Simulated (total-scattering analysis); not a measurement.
# Thermal motion in fcc Cu

500 atoms of fcc Cu were heated step by step at zero pressure. The method: classical molecular dynamics, EAM Cu potential (Mishin et al., Phys. Rev. B 63, 224106 (2001)). On the left stands the X-ray G(r) at four temperatures, each an average over 5.2 ps, on the right the mean square displacement along one direction.

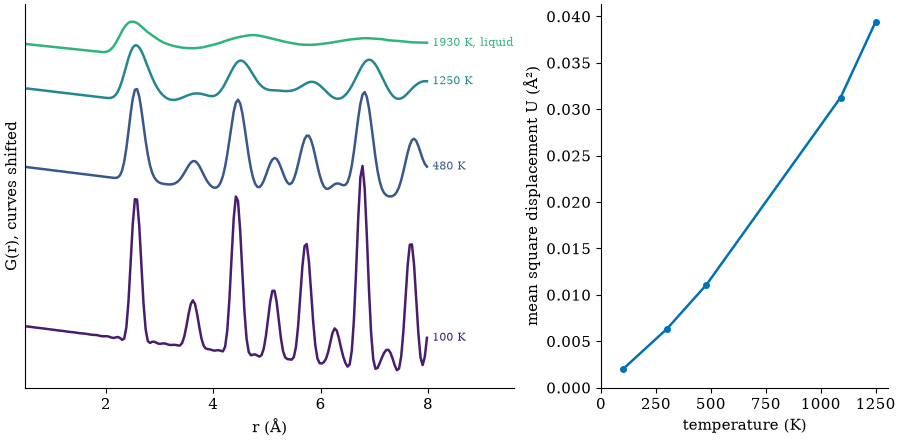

The peaks of G(r) are the distances between atoms; small ripples between them can come from the limited range of Q. Heating makes them wider and lower, since every atom swings further: U of Cu grows from 0.0063 Å² at 300 K to 0.039 Å² at 1250 K. Over that range T rises 4.2-fold and U 6.2-fold, more than in proportion, since the vibrations aren't quite harmonic. The motion is classical, so U goes to zero with the temperature; real atoms keep their zero-point motion. The crystal still holds at 1250 K, and the run at 1930 K is liquid. A periodic crystal has no surface where melting could begin and overheats, so these runs only say that the potential's melting point lies below 1930 K.

Values given without a source come from calculations.

Cost of the run (LAMMPS, dynamics of 29015 steps in all, Cu, 500 atoms): 18 s of wall time on 1 thread of Intel Xeon 6975P-C (Granite Rapids), shared host.
